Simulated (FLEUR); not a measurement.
# 1 ML V on Pt(001), 1 substrate layers: parallel and opposed starts, part 2 of 4

Aim: find out whether 1 ML V on Pt(001), 1 substrate layers carries moments, and which collinear order costs least.

FLEUR MaX-R8.1; LDA (VWN); all-electron FLAPW film, Dirac cores, scalar-relativistic bands.

So far, largest spin moment in the muffin-tin sphere (μB): step 2 (order 1, typed as ferro ++) 0.315.

## Step 3: Run 2 (antiferro q=(1/2,1/2,0) +-+-)

An opposed order shows whether neighbours prefer unlike signs.

This order needs a doubled cell of 4 atoms. The mesh is halved along the doubled vector, so that both cells sample the same points. The k list default-1 (kpts.xml, not shown) is a Γ-centred 5×10×1 mesh. The seed on Pt dies away in this run, so the pattern is judged on the other seeded atoms.

inp.xml

```
<?xml version="1.0" encoding="UTF-8" standalone="no"?>
<fleurInput fleurInputVersion="0.39">
   <comment>
      VPt
   </comment>
   <calculationSetup>
      <cutoffs Kmax="3.6" Gmax="10.8" GmaxXC="10.8" numbands="0"/>
      <scfLoop itmax="120" minDistance="0.00002" maxIterBroyd="15" imix="Anderson" alpha="0.03" precondParam="0.0" spinf="2.0" sdNocoIR="T"/>
      <coreElectrons ctail="T" frcor="F" kcrel="0" coretail_lmax="0"/>
      <xcFunctional name="vwn" relativisticCorrections="F"/>
      <magnetism jspins="2"/>
      <soc l_soc="F" theta="0.0" phi="0.0" spav="F"/>
      <expertModes spex="0" secvar="F"/>
      <geometryOptimization l_f="F" forcealpha="1.0" forcemix="BFGS" epsdisp="0.00001" epsforce="0.00001"/>
      <ldaU l_linMix="F" mixParam="0.05" spinf="1.0"/>
   </calculationSetup>
   <cell>
      <bzIntegration valenceElectrons="58.0" mode="hist" fermiSmearingEnergy="0.00183747">
         <kPointListSelection listName="default-1"/>
         <xi:include xmlns:xi="http://www.w3.org/2001/XInclude" href="kpts.xml"> </xi:include>
      </bzIntegration>
      <xi:include xmlns:xi="http://www.w3.org/2001/XInclude" href="sym.xml"> </xi:include>
      <filmLattice scale="1.0" dVac="9.28" dTilda="11.78">
         <bravaisMatrixFilm>
            <row-1>   10.4809161952762437     0.0000000000000000</row-1>
            <row-2>    5.2404580976381219     5.2404580976381219</row-2>
         </bravaisMatrixFilm>
         <vacuumEnergyParameters vacuum="1" spinUp="-.25" spinDown="-.25"/>
         <vacuumEnergyParameters vacuum="2" spinUp="-.25" spinDown="-.25"/>
      </filmLattice>
   </cell>
   <atomSpecies>
      <species name="Platinum (.600" element="Pt" atomicNumber="78">
         <mtSphere radius="2.45" gridPoints="811" logIncrement="0.016"/>
         <atomicCutoffs lmax="10" lnonsphr="8"/>
         <electronConfig flipSpins="F">
            <coreConfig>(1s1/2) (2s1/2) (2p1/2) (2p3/2) (3s1/2) (3p1/2) (3p3/2) (4s1/2) (3d3/2) (3d5/2) (4p1/2) (4p3/2) (5s1/2) (4d3/2) (4d5/2) (4f5/2) (4f7/2)</coreConfig>
            <valenceConfig>(5p1/2) (5p3/2) (6s1/2) (5d3/2) (5d5/2)</valenceConfig>
            <stateOccupation state="(6s1/2)" spinUp="0.5" spinDown="0.5"/>
            <stateOccupation state="(5d3/2)" spinUp="1.8" spinDown="1.8"/>
            <stateOccupation state="(5d5/2)" spinUp="3.0" spinDown="2.4"/>
         </electronConfig>
         <energyParameters s="6" p="6" d="5" f="5"/>
         <lo type="SCLO" l="1" n="5" eDeriv="0"/>
      </species>
      <species name="Platinum (-.600" element="Pt" atomicNumber="78">
         <mtSphere radius="2.45" gridPoints="811" logIncrement="0.016"/>
         <atomicCutoffs lmax="10" lnonsphr="8"/>
         <electronConfig flipSpins="F">
            <coreConfig>(1s1/2) (2s1/2) (2p1/2) (2p3/2) (3s1/2) (3p1/2) (3p3/2) (4s1/2) (3d3/2) (3d5/2) (4p1/2) (4p3/2) (5s1/2) (4d3/2) (4d5/2) (4f5/2) (4f7/2)</coreConfig>
            <valenceConfig>(5p1/2) (5p3/2) (6s1/2) (5d3/2) (5d5/2)</valenceConfig>
            <stateOccupation state="(6s1/2)" spinUp="0.5" spinDown="0.5"/>
            <stateOccupation state="(5d3/2)" spinUp="1.8" spinDown="1.8"/>
            <stateOccupation state="(5d5/2)" spinUp="2.4" spinDown="3.0"/>
         </electronConfig>
         <energyParameters s="6" p="6" d="5" f="5"/>
         <lo type="SCLO" l="1" n="5" eDeriv="0"/>
      </species>
      <species name="Vanadium (1.501" element="V" atomicNumber="23">
         <mtSphere radius="2.45" gridPoints="811" logIncrement="0.015"/>
         <atomicCutoffs lmax="10" lnonsphr="8"/>
         <electronConfig flipSpins="F">
            <coreConfig>(1s1/2) (2s1/2) (2p1/2) (2p3/2)</coreConfig>
            <valenceConfig>(3s1/2) (3p1/2) (3p3/2) (4s1/2) (3d3/2) (3d5/2)</valenceConfig>
            <stateOccupation state="(3d3/2)" spinUp="0.6" spinDown="0.6"/>
            <stateOccupation state="(3d5/2)" spinUp="1.6505" spinDown="0.1495"/>
         </electronConfig>
         <energyParameters s="4" p="4" d="3" f="4"/>
         <lo type="SCLO" l="0" n="3" eDeriv="0"/>
         <lo type="SCLO" l="1" n="3" eDeriv="0"/>
      </species>
      <species name="Vanadium (-1.501" element="V" atomicNumber="23">
         <mtSphere radius="2.45" gridPoints="811" logIncrement="0.015"/>
         <atomicCutoffs lmax="10" lnonsphr="8"/>
         <electronConfig flipSpins="F">
            <coreConfig>(1s1/2) (2s1/2) (2p1/2) (2p3/2)</coreConfig>
            <valenceConfig>(3s1/2) (3p1/2) (3p3/2) (4s1/2) (3d3/2) (3d5/2)</valenceConfig>
            <stateOccupation state="(3d3/2)" spinUp="0.6" spinDown="0.6"/>
            <stateOccupation state="(3d5/2)" spinUp="0.1495" spinDown="1.6505"/>
         </electronConfig>
         <energyParameters s="4" p="4" d="3" f="4"/>
         <lo type="SCLO" l="0" n="3" eDeriv="0"/>
         <lo type="SCLO" l="1" n="3" eDeriv="0"/>
      </species>
   </atomSpecies>
   <atomGroups>
      <atomGroup species="Platinum (.600">
         <filmPos label="                   1">.0000000000 .0000000000 -1.7900075032</filmPos>
         <force calculate="T" relaxXYZ="TTT"/>
      </atomGroup>
      <atomGroup species="Platinum (-.600">
         <filmPos label="                   2">1.000/2.000 .0000000000 -1.7900075032</filmPos>
         <force calculate="T" relaxXYZ="TTT"/>
      </atomGroup>
      <atomGroup species="Vanadium (1.501">
         <filmPos label="                   3">.0000000000 1.000/2.000 1.7900075032</filmPos>
         <force calculate="T" relaxXYZ="TTT"/>
      </atomGroup>
      <atomGroup species="Vanadium (-1.501">
         <filmPos label="                   4">1.000/2.000 1.000/2.000 1.7900075032</filmPos>
         <force calculate="T" relaxXYZ="TTT"/>
      </atomGroup>
   </atomGroups>
   <output dos="F" band="F" slice="F">
      <bandDOS minEnergy="-.5*Htr" maxEnergy="0.5*Htr" sigma="0.015" storeEVData="T"/>
      <plotting iplot="0" polar="F">
         <plot TwoD="T" vec1="  1.0  0.0  0.0" vec2="  0.0  1.0  0.0" vec3="  0.0  0.0  1.0" zero="  0.0  0.0 -0.5" file="plot"/>
      </plotting>
      <moessbauerParams electricFieldGradient="F" isomerShift="F" coreHyperfine="F" valenceHyperfine="F"/>
   </output>
</fleurInput>
```

crystal.txt

```
VPt
&input film=T cartesian=F /
5.54626200000  0.00000000000  0.00000000000
2.77313100000  2.77313100000  0.00000000000
0.00000000000  0.00000000000  1.00000000000
1.8897261246
1.0 1.0 1.0

4
78 0.00000000000  0.00000000000  -1.79000750318 : 0.600
78 0.50000000000  0.00000000000  -1.79000750318 : -0.600
23 0.00000000000  0.50000000000  1.79000750318 : 1.501
23 0.50000000000  0.50000000000  1.79000750318 : -1.501

&kpt div1=5 div2=10 div3=1 gamma=T /
```

The run is started by

```sh
> OMP_NUM_THREADS=1 inpgen -f crystal.txt > inpgen.log  # inp.xml is then edited as shown
> OMP_NUM_THREADS=1 mpirun -n 4 fleur_MPI > fleur.log
```

What it wrote:

```text
[banner, memory and clock lines left out]
Welcome to FLEUR        (www.flapw.de)
      MaX-Release 8.1          (www.max-centre.eu)

 ========== k-point set info ==========
 Selected k-point list: default-1
 k-point list type: mesh
 0 x 0 x 0
 Number of k points: 28

 ------------Calculation Setup---------------------------
 Number of PE/node        :            4
 Number of OMP-threads    :            1
 k-points in parallel     :            4
 pe's per k-point         :            1
 No of k-point loops      :            7
 Eigenvalue solver        :       lapack
 Number of basis functions:          544
 Approximate size of matrices (H+S) per k-point:         0.009 GB
 Iteration:     1   Distance:      37.56754416 me/bohr^3
 Iteration:     2   Distance:      14.27425333 me/bohr^3
 Iteration:     3   Distance:      13.46225268 me/bohr^3
 Iteration:     4   Distance:       7.66886773 me/bohr^3
 Iteration:     5   Distance:       6.81318613 me/bohr^3
 Iteration:     6   Distance:       5.21912886 me/bohr^3
 Iteration:     7   Distance:       4.48638331 me/bohr^3
 Iteration:     8   Distance:       3.81687829 me/bohr^3
 Iteration:     9   Distance:       2.19186783 me/bohr^3
 Iteration:    10   Distance:       3.24811574 me/bohr^3
[... 49 iterations left out ...]
 Iteration:    60   Distance:       0.00011164 me/bohr^3
 Iteration:    61   Distance:       0.00007280 me/bohr^3
 Iteration:    62   Distance:       0.00007319 me/bohr^3
 Iteration:    63   Distance:       0.00007338 me/bohr^3
 Iteration:    64   Distance:       0.00006457 me/bohr^3
 Iteration:    65   Distance:       0.00005947 me/bohr^3
 Iteration:    66   Distance:       0.00004814 me/bohr^3
 Iteration:    67   Distance:       0.00003161 me/bohr^3
 Iteration:    68   Distance:       0.00002305 me/bohr^3
 Iteration:    69   Distance:       0.00001204 me/bohr^3

 ********************************************************************
 Run finished successfully
 Stop message:
   all done
 ********************************************************************

--- out.xml (last complete iteration) ---
<iteration numberForCurrentRun="   69" overallNumber="   69">
         [... left out ...]
         <bandgap value="0.0431349929" units="eV"/>
         <sumValenceSingleParticleEnergies value="-62.0329238319" units="Htr"/>
         <FermiEnergy value="-0.1762528527" units="Htr"/>
         <valenceDensity>
            <mtCharges spin="1">
               <mtCharge atomType="1" total="7.1402843" s="0.2633810" p="3.1083835" d="3.7512794" f="0.0135498"/>
               <mtCharge atomType="2" total="7.1402841" s="0.2633810" p="3.1083835" d="3.7512792" f="0.0135498"/>
               <mtCharge atomType="3" total="6.0946404" s="1.1539589" p="3.1001296" d="1.8249735" f="0.0116016"/>
               <mtCharge atomType="4" total="5.4445842" s="1.1487789" p="3.1043493" d="1.1747935" f="0.0124381"/>
            </mtCharges>
            <mtCharges spin="2">
               <mtCharge atomType="1" total="7.1402841" s="0.2633810" p="3.1083835" d="3.7512793" f="0.0135498"/>
               <mtCharge atomType="2" total="7.1402842" s="0.2633810" p="3.1083835" d="3.7512794" f="0.0135498"/>
               <mtCharge atomType="3" total="5.4445841" s="1.1487789" p="3.1043493" d="1.1747935" f="0.0124381"/>
               <mtCharge atomType="4" total="6.0946403" s="1.1539589" p="3.1001296" d="1.8249735" f="0.0116016"/>
            </mtCharges>
            <spinDependentCharge spin="1" total="29.0000003" interstitial="2.9366583" mtSpheres="25.8197929" vacuum1="0.1336898" vacuum2="0.1098593"/>
            <spinDependentCharge spin="2" total="29.0000002" interstitial="2.9366583" mtSpheres="25.8197928" vacuum1="0.1336898" vacuum2="0.1098593"/>
            <totalCharge value="58.0000005481"/>
         </valenceDensity>
         [... left out ...]
         <magneticMomentsInMTSpheres units="muBohr">
            <globalMagMoment atomType="1" vec="0.00000   0.00000   0.00000"/>
            <localMagMoment atomType="1" vec="0.00000   0.00000   0.00000"/>
            <globalMagMoment atomType="2" vec="0.00000   0.00000   0.00000"/>
            <localMagMoment atomType="2" vec="0.00000   0.00000   0.00000"/>
            <globalMagMoment atomType="3" vec="0.00000   0.00000   0.65006"/>
            <localMagMoment atomType="3" vec="0.00000   0.00000   0.65006"/>
            <globalMagMoment atomType="4" vec="0.00000   0.00000  -0.65006"/>
            <localMagMoment atomType="4" vec="0.00000   0.00000  -0.65006"/>
         </magneticMomentsInMTSpheres>
         [... left out ...]
         <totalEnergy value="   -38767.6513944870" units="Htr">
            <sumOfEigenvalues value="   -23859.1715315627">
               <coreElectrons value="-23797.1386077308"/>
               <valenceElectrons value="-62.0329238319"/>
            </sumOfEigenvalues>
            <densityCoulombPotentialIntegral value="-66921.7675466832"/>
            <densityEffectivePotentialIntegral value="-67957.6427956782"/>
            <chargeDenXCDenIntegral value="-780.5895316484"/>
            <FockExchangeEnergyValence value="0.0000000000"/>
            <FockExchangeEnergyCore value="0.0000000000"/>
         [... left out ...]
            <tkbTimesEntropy value="0.0022563998"/>
            <freeEnergy value="-38767.6536508868"/>
            <extrapolationTo0K value="-38767.6525226869"/>
         </totalEnergy>
         <densityConvergence units="me/bohr^3">
            <chargeDensity spin="1" distance="0.0000077490"/>
            <chargeDensity spin="2" distance="0.0000079913"/>
            <overallChargeDensity distance="0.0000101405"/>
            <spinDensity distance="0.0000120411"/>
         </densityConvergence>
      </iteration>
```

Elapsed: 3.7 min, on 4 MPI ranks of Intel Xeon 6975P-C (Granite Rapids), shared host; peak memory 0.8 GiB.

Spin moment in the muffin-tin sphere by atom:

```tsv
atom	spin moment in the muffin-tin sphere (μB)
Pt1	0.000
Pt2	0.000
V3	0.650
V4	-0.650
```

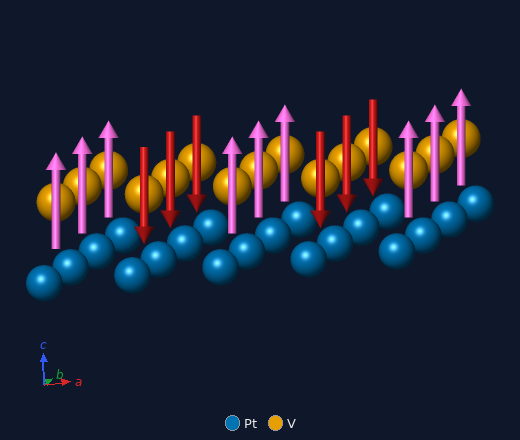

Spin moment in the muffin-tin sphere as arrows, the longest 0.650 μB. Up and down stand for the sign. Arrows give size and sign along the axis of quantisation, drawn up and down the page. The two directions have two colours. 2×3×1 cells are drawn. Some periodic images of atoms are drawn too.

Read from the output:

```yaml
free_energy: -1054921.5973 eV
program_s_band_gap_on_this_mesh_in_a_metal_only_a_level_spacing: 0.04313 eV
magnetization: 0 μB
final_state: antiferromagnetic
```

It lies 0.216 meV a seeded atom over the first start, and its largest moment is 0.650 μB against 0.315 μB.

## Step 4: Run 3 (antiferro q=(0,1/2,0) +-+-)

An opposed order shows whether neighbours prefer unlike signs.

This order needs a doubled cell of 4 atoms. The mesh is halved along the doubled vector, so that both cells sample the same points. The k list default-1 (kpts.xml, not shown) is a Γ-centred 10×5×1 mesh. The seed on Pt dies away in this run, so the pattern is judged on the other seeded atoms.

inp.xml, as its differences from that of step 3:

```diff
@@ -24,4 +24,4 @@
          <bravaisMatrixFilm>
-            <row-1>   10.4809161952762437     0.0000000000000000</row-1>
-            <row-2>    5.2404580976381219     5.2404580976381219</row-2>
+            <row-1>    5.2404580976381219     0.0000000000000000</row-1>
+            <row-2>    0.0000000000000000    10.4809161952762437</row-2>
          </bravaisMatrixFilm>
@@ -91,3 +91,3 @@
       <atomGroup species="Platinum (-.600">
-         <filmPos label="                   2">1.000/2.000 .0000000000 -1.7900075032</filmPos>
+         <filmPos label="                   2">.0000000000 1.000/2.000 -1.7900075032</filmPos>
          <force calculate="T" relaxXYZ="TTT"/>
@@ -95,3 +95,3 @@
       <atomGroup species="Vanadium (1.501">
-         <filmPos label="                   3">.0000000000 1.000/2.000 1.7900075032</filmPos>
+         <filmPos label="                   3">1.000/2.000 1.000/4.000 1.7900075032</filmPos>
          <force calculate="T" relaxXYZ="TTT"/>
@@ -99,3 +99,3 @@
       <atomGroup species="Vanadium (-1.501">
-         <filmPos label="                   4">1.000/2.000 1.000/2.000 1.7900075032</filmPos>
+         <filmPos label="                   4">1.000/2.000 -1.000/4.000 1.7900075032</filmPos>
          <force calculate="T" relaxXYZ="TTT"/>
```

crystal.txt

```
VPt
&input film=T cartesian=F /
2.77313100000  0.00000000000  0.00000000000
0.00000000000  5.54626200000  0.00000000000
0.00000000000  0.00000000000  1.00000000000
1.8897261246
1.0 1.0 1.0

4
78 0.00000000000  0.00000000000  -1.79000750318 : 0.600
78 0.00000000000  0.50000000000  -1.79000750318 : -0.600
23 0.50000000000  0.25000000000  1.79000750318 : 1.501
23 0.50000000000  0.75000000000  1.79000750318 : -1.501

&kpt div1=10 div2=5 div3=1 gamma=T /
```

What it wrote:

```text
[banner, memory and clock lines left out]
Welcome to FLEUR        (www.flapw.de)
      MaX-Release 8.1          (www.max-centre.eu)

 ========== k-point set info ==========
 Selected k-point list: default-1
 k-point list type: mesh
 0 x 0 x 0
 Number of k points: 20

 [... set-up left out ...]
 Iteration:     1   Distance:      37.47481050 me/bohr^3
 Iteration:     2   Distance:      14.20480802 me/bohr^3
 Iteration:     3   Distance:      13.36627325 me/bohr^3
 Iteration:     4   Distance:       7.22881764 me/bohr^3
 Iteration:     5   Distance:       6.47990715 me/bohr^3
[...]
<sumOfEigenvalues value="   -23859.0061501363">
               <coreElectrons value="-23796.9983659074"/>
               <valenceElectrons value="-62.0077842289"/>
            </sumOfEigenvalues>
         [... left out ...]
            <freeEnergy value="-38767.6553912306"/>
            <extrapolationTo0K value="-38767.6543960483"/>
         </totalEnergy>
         <densityConvergence units="me/bohr^3">
            <chargeDensity spin="1" distance="0.0000104045"/>
            <chargeDensity spin="2" distance="0.0000104117"/>
            <overallChargeDensity distance="0.0000180475"/>
            <spinDensity distance="0.0000103732"/>
         </densityConvergence>
      </iteration>
```

Wall time 2 min (4 MPI ranks); peak memory 0.92 GiB; 8.1 min of CPU time.

Spin moment in the muffin-tin sphere by atom:

```tsv
atom	spin moment in the muffin-tin sphere (μB)
Pt1	0.00
Pt2	0.00
V3	1.38
V4	-1.38
```

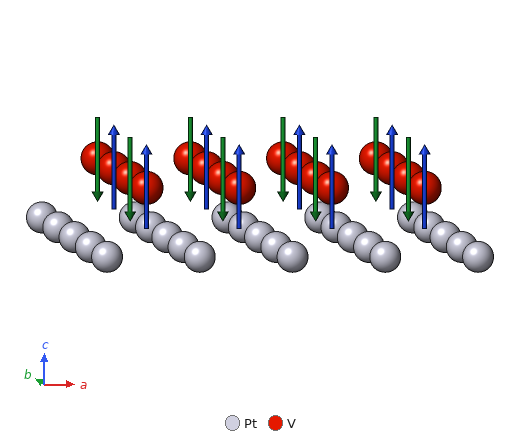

Spin moment in the muffin-tin sphere as arrows, the longest 1.38 μB. Up and down stand for the sign. Arrows give size and sign along the axis of quantisation, drawn up and down the page. The two directions have two colours. 4×2×1 cells are drawn. Some periodic images of atoms are drawn too.

This step gave:

```
free energy                                                       : -1054921.6447 eV
program's band gap on this mesh (in a metal only a level spacing) : 0 eV
magnetization                                                     : 0 μB
final state                                                       : antiferromagnetic
```

It lies 11.6 meV a seeded atom under the first start, and its largest moment is 1.38 μB against 0.315 μB.

[end of part 2 of 4]

[Logs and program files are shortened in this print: banners, set-up blocks, solver, clock and traceback lines can be left out without a mark of their own.]

[Logs are printed without paths, hosts, clocks, repeated set-up lines and the standing remarks that a program may print on its own settings, such as how far it seeks lower states.]

[Hosts, paths, dates, database ids (printed as entryN), source tags and the programs' standing remarks are cut or masked in the printed files.]

[Where a cell is said to come from a database of computed structures, the database is the Materials Project.]
